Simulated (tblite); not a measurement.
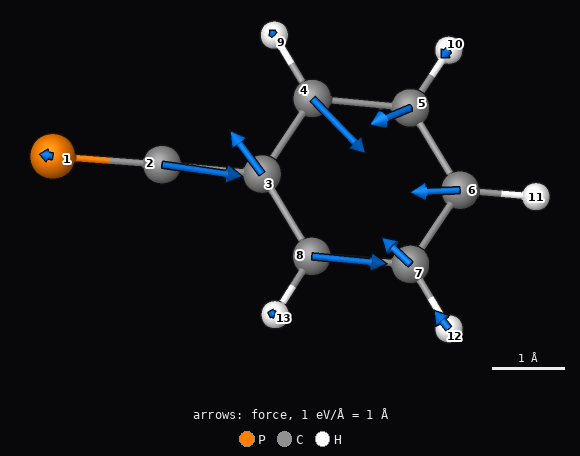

Starting geometry of C7H5P with the computed forces as blue arrows. A ball-and-stick model, seen from a free direction.

The calculation used GFN2-xTB geometry optimisation, gas phase (tblite). 

**What follows when this structure is relaxed?**

It isn't relaxed: the largest force vector, on C2, is 1.18 eV/Å. The final displacements follow the starting forces only in part (cosine between the two patterns 0.62). After 12 geometry steps the energy has fallen by 0.060 eV. The atom that moves furthest after the best rigid fit is C2 (0.039 Å). Largest moves by element: C 0.039 Å, P 0.034 Å, H 0.022 Å. Among the contacts that change: C2–C3 1.427 → 1.401 Å, C4–C5 1.402 → 1.380 Å, C3–C4 1.416 → 1.400 Å, C5–C6 1.399 → 1.387 Å.

The GFN2-xTB geometry optimisation behind this (13 atoms in its input) took 0.07 s on one thread of Intel Xeon Platinum 8488C, with a peak memory of 0.18 GiB. The host was shared with other jobs.
